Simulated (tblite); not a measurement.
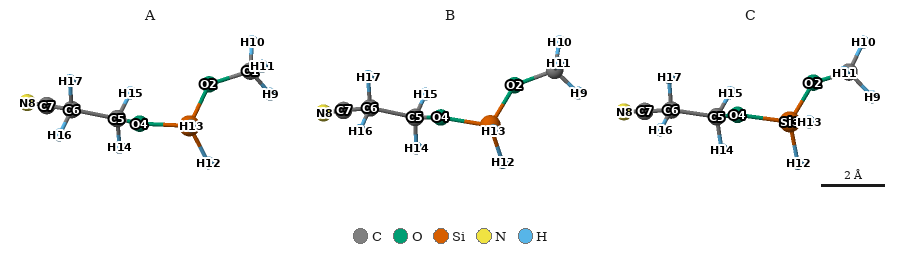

3 geometries from one relaxation of C$_{4}$H$_{9}$NO$_{2}$Si, in shuffled order. A ball-and-stick model, seen at a tilt.

Method: tblite 0.8.0, GFN2-xTB geometry optimisation, gas phase. 

Q: Order the frames from highest to lowest energy.

A: C, B, A. They are steps 0, 24, 108, at +1.012 eV, +0.039 eV relative to the last. H13 moves most after the best rigid fit: 0.77 Å. By element the largest moves are H 0.77 Å, O 0.58 Å, Si 0.38 Å, N 0.32 Å, C 0.20 Å. Among the contacts that change: Si3–O4 1.707 → 1.615 Å, O2–Si3 1.709 → 1.622 Å, C6–H17 1.128 → 1.093 Å, C5–H14 1.132 → 1.098 Å. Among the angles between lasting bonds that change: C1–O2–Si3 106.8° → 128.8°, Si3–O4–C5 110.8° → 129.4°, O2–Si3–H13 106.2° → 113.9°. Among other motions, groups turn about O2–Si3 by about 45°. The energy falls by 1.012 eV in 108 geometry steps.

The GFN2-xTB geometry optimisation behind this (17 atoms in its input) needed 0.71 s of wall time on one thread of Arm Neoverse V1, with a peak memory of 0.18 GiB. The host was shared, so the time is rough.
